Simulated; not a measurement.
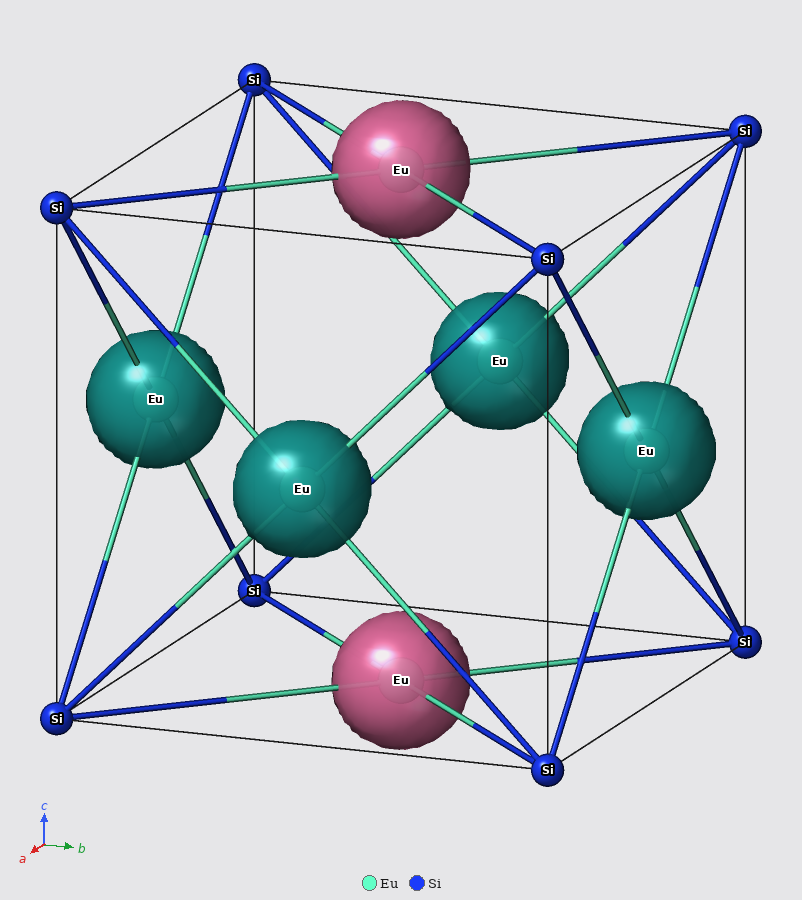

*Eu$_{3}$Si. Isosurfaces of the spin density at +1.5 (teal) and −1.5 e/Å³ (pink), seen slightly off an axis. Sticks mark near contacts.*

Space group Pm-3m (the run itself found P4/mmm); started from the antiAuCu3 prototype, which need not be the ambient phase; the SCF solution may not be the lowest one; no Hubbard U on the f states and no spin–orbit coupling; the program warned that another magnetic order may lie lower; spin-polarised.

Method: DFT PBE, scalar-relativistic, plane waves, PAW.

In a PAW calculation such maps are meaningful between the atoms, not at the nuclei.

> Where is the spin, and how is it ordered?

The largest spin moments sit on Eu: +6.9 μB (×2) and −6.7 μB in one cell of 4 atoms, with smaller moments on other sites: Si (up to −0.06 μB): ferrimagnetic (opposed moments on unlike sites) in this solution. The cell of the calculation (4 atoms) carries 7.3 μB of net spin moment.

Time and hardware: the PBE single point behind this (4 atoms in its input) needed 47 s of wall time on 2 threads of Arm Neoverse V2, with a peak memory of 0.83 GiB. The host was shared, and the program was a development build.
